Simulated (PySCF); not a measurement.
**C8H16: density, localisation and related maps**

```xyz
24

C     2.5803   -0.8132    0.2798
C     1.3029   -0.1897   -0.2761
C     1.1413    1.2506    0.2106
C    -0.1406    1.8677   -0.3389
C    -1.3523    1.0386    0.0742
C    -1.2155   -0.4036   -0.4139
C    -2.4223   -1.2384    0.0058
C     0.0782   -1.0098    0.1311
H     3.4521   -0.2369   -0.0226
H     2.5477   -0.8390    1.3673
H     2.6993   -1.8318   -0.0829
H     1.3663   -0.1800   -1.3707
H     1.1079    1.2585    1.3029
H     2.0032    1.8450   -0.1010
H    -0.0844    1.9086   -1.4295
H    -0.2478    2.8910    0.0279
H    -2.2628    1.4826   -0.3346
H    -1.4393    1.0418    1.1635
H    -1.1605   -0.3946   -1.5089
H    -2.5040   -1.2686    1.0905
H    -2.3281   -2.2591   -0.3584
H    -3.3406   -0.8142   -0.3946
H     0.0223   -1.0523    1.2218
H     0.1852   -2.0335   -0.2357
```

Geometry: GFN2-xTB.

The calculation used PySCF 2.14.0, mPW1PW91/pcSseg-1, SCF density, in a chloroform solvent model, non-relativistic.

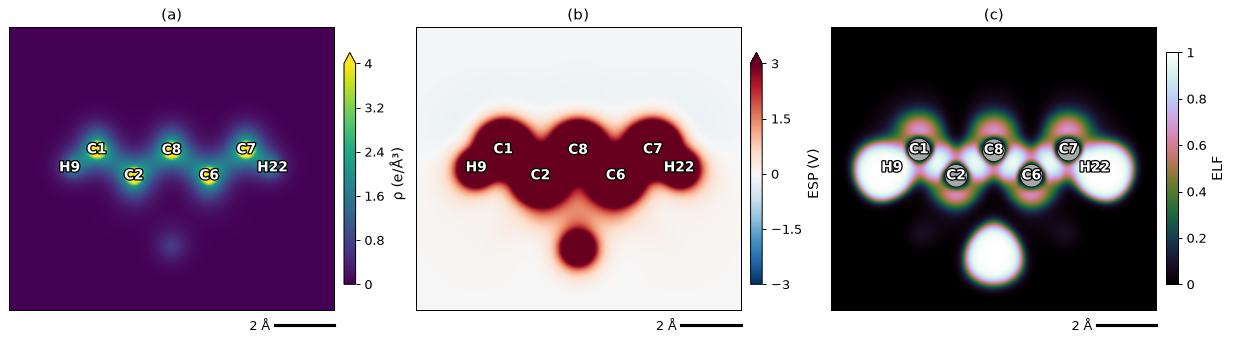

Figure 1. (a) total electron density; (b) molecular electrostatic potential; (c) electron localisation function on the plane of atoms C2, C8 and C6. Grey discs cover the atomic cores in the ELF map.

What does the map show?

The plane passes through C and H nuclei. C–C (1.53 Å): ρ is about 1.6 e/Å³ halfway; the ELF peaks at about 0.95 between the atoms, as expected for a covalent bond. C–H (1.09 Å): ρ at the midpoint is about 2 e/Å³; the ELF climbs to about 1 towards the hydrogen, as it does in any bond to H (a covalent bond by its length). The potential has no marked negative region in this plane.

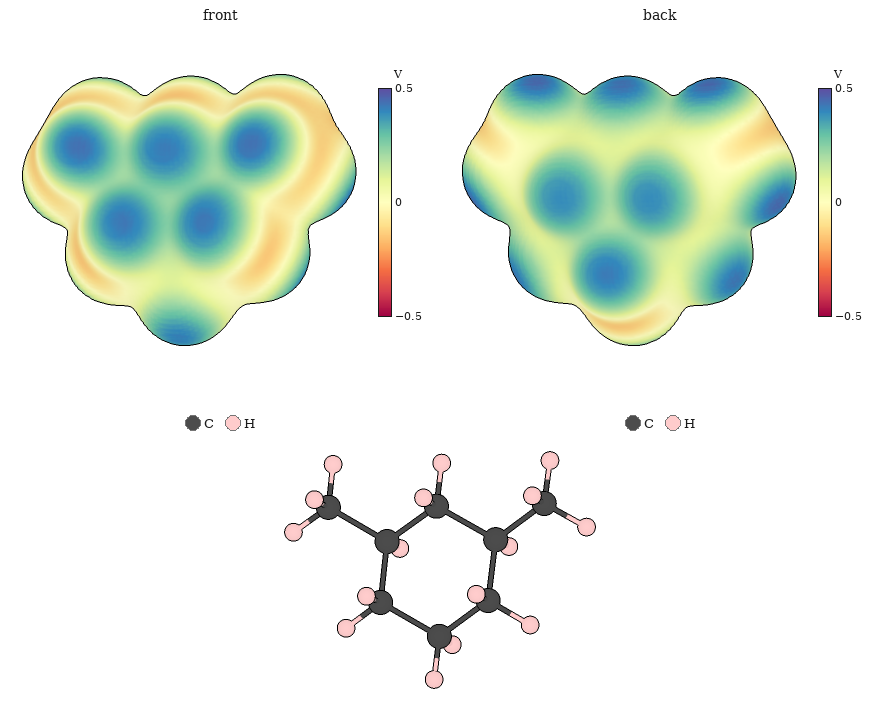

Figure 2. The electrostatic potential painted on the density surface at 0.002 e/bohr³, seen from the front and from behind; red is negative and blue positive. The bare structure is drawn below in the same view.

Which sites attract a positive test charge, and which a negative one?

A positive charge is drawn to the negative regions and a negative charge to the positive ones. The most negative region (about −0.1 V) lies over the C atoms, the most positive (about +0.4 V, or +9 kcal/mol for a unit charge) over the H atoms.

How polar is the molecule by this calculation?

Its dipole moment is 0.16 D.

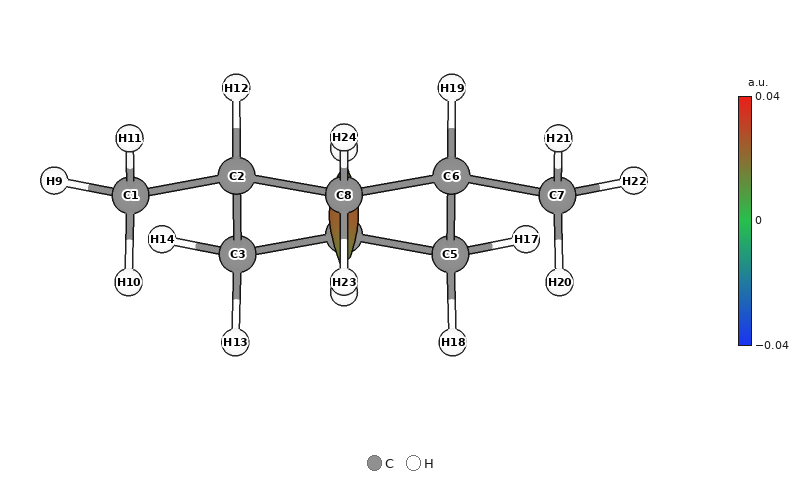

Figure 3. Non-covalent interaction (NCI) plot: the surface where the reduced density gradient is 0.5, for densities under 0.05 a.u., coloured by sign(λ₂)ρ; seen from one side.

What holds or crowds the atoms apart from the covalent bonds?

Inside the ring or cage of C2, C3, C4, C5, C6 and C8: steric crowding (red).

Time and hardware: the mPW1PW91/pcSseg-1 NMR shielding run behind this (24 atoms in its input) took 41 s of wall time on one thread of Arm Neoverse V2, with a peak memory of 1.2 GiB. The host was shared with other jobs, which can slow a run.
